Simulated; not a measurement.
# Where in k electrons pass: Σ9(114) grain boundary in bcc Nb with Al (substitutional)

Electrons pass Σ9(114) grain boundary in bcc Nb with Al (substitutional) along the stacking direction (PBE). Each point is one wave vector in the plane, which is kept on the way through; one spin is counted, at the Fermi level. The mesh has 16 × 16 points. The cell repeats in the plane, so there is one such atom to every 23 Å².

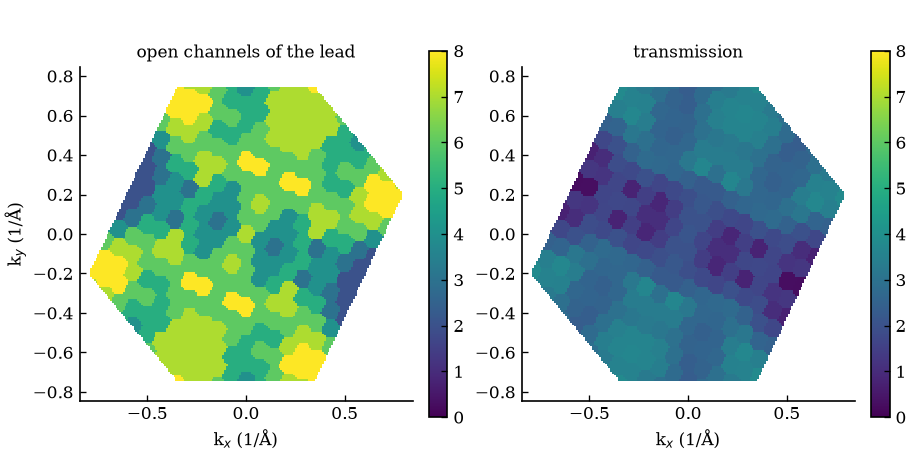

Averaged over the zone the lead offers 5.71 channels a cell and 2.5 pass, 43 %.

Values given without a source come from calculations.

Measured cost: 24 min on 4 threads of Arm Neoverse V1, shared host (SCF and transmission, PBE, Nb54Al, 55 atoms, k-mesh 6×6×1, cutoff 420 eV).
